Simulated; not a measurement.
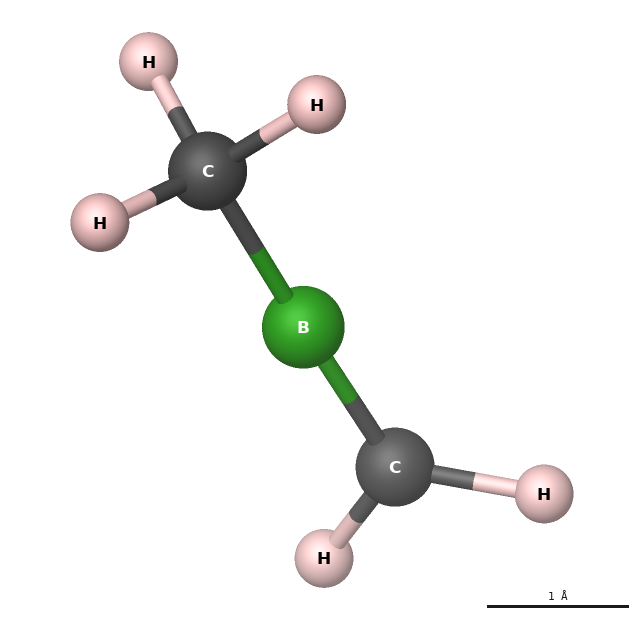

Rendered structure (ball-and-stick style). Every bond is drawn as one stick, whatever its order.

The geometry was computed by an optimisation with PBE0-D4/def2-TZVP.

Question: What is the molecular formula?

Answer: C2H5B, 8 atoms: 2 carbon, 5 hydrogen and 1 boron.

Question: How many atoms are distinct by symmetry?

Answer: 7: 1 B, 1 C, 1 C, 1 H, 1 H, 2 H, 1 H.

Question: Count the bonded pairs by element.

Answer: 5 C–H, 2 C–B. Sticks follow a distance rule.

Question: Give the symmetry (Schoenflies symbol).

Answer: Cs.

More results for the same structure follow; atom numbers are the same in all pictures, views and colours differ.

## Charges

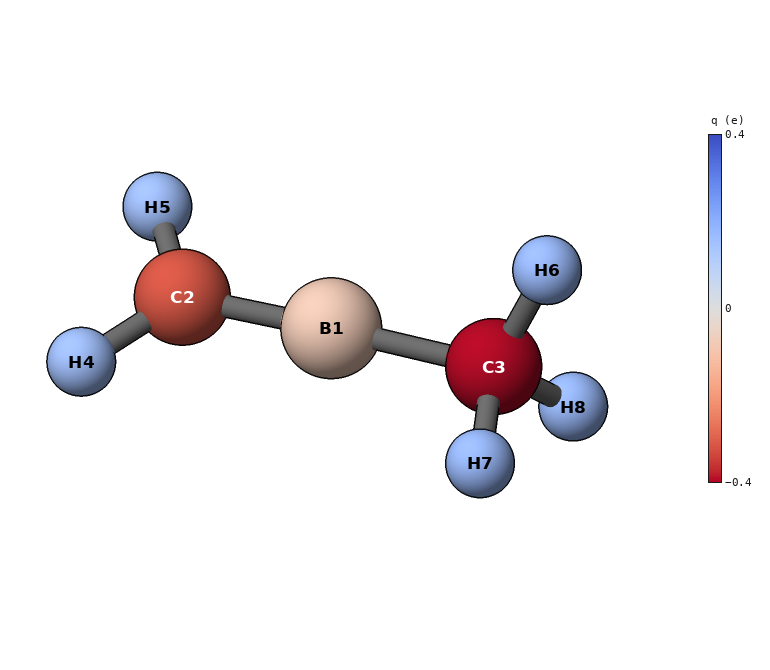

Atoms are coloured by their Mulliken charges. Method: RKS PBE0-D4/def2-TZVP.

Question: Which atom carries the highest charge (most positive or least negative)?

Answer: H6, H7, H8 (0.16 e).

Question: And the lowest?

Answer: C3 (−0.39 e).

List the Mulliken charges.

```json
{"atom": "B1", "value (e)": "−0.08"}
{"atom": "C2", "value (e)": "−0.31"}
{"atom": "C3", "value (e)": "−0.39"}
{"atom": "H4", "value (e)": "0.15"}
{"atom": "H5", "value (e)": "0.15"}
{"atom": "H6", "value (e)": "0.16"}
{"atom": "H7", "value (e)": "0.16"}
{"atom": "H8", "value (e)": "0.16"}
```

## Electronic properties

Method: RKS PBE0-D4/def2-TZVPP.

Question: Estimate the dispersion correction.

Answer: −8.0 kJ/mol.

Question: Estimate the LUMO energy (Kohn–Sham orbital).

Answer: −0.66 eV.

Question: What is the HOMO energy (Kohn–Sham orbital)?

Answer: −6.18 eV.

## Dipole moment

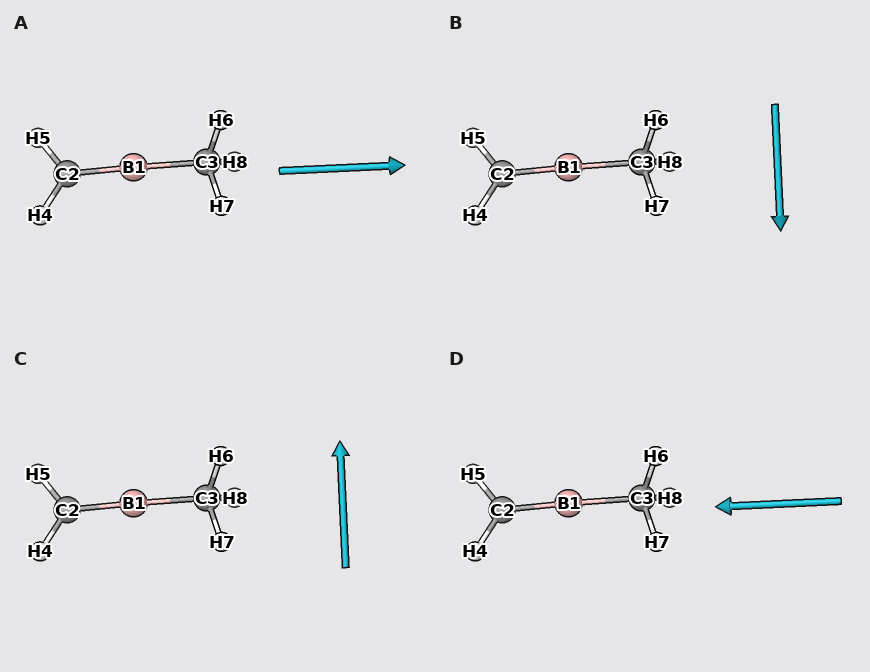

The same molecule four times, each with an arrow. Method: RKS PBE0-D4/def2-TZVP.

Question: Which arrow points along the dipole moment, from the negative to the positive end?

Answer: A. The dipole moment is 1.76 D; it points from the side of H4, H5 to the side of H6, H7, H8 (the outermost atoms at the two ends).

Mulliken values depend strongly on the basis set and can even reverse the polarity of a bond.

Wall times with 8 atoms in the input: PBE0-D4/def2-TZVPP, 2.8 s; PBE0-D4/def2-TZVP relaxation, 31 s; PBE0-D4/def2-TZVP vibrational analysis, 70 s. They ran on 4 threads of Intel Xeon at 2.5 GHz. Launch command: `dft run in.yaml --threads 4 --pin off --events-out ev --progress --plain --max-ram 9574MiB`. This isn't a like-for-like benchmark. The hosts were shared with other jobs. The program was a development build.
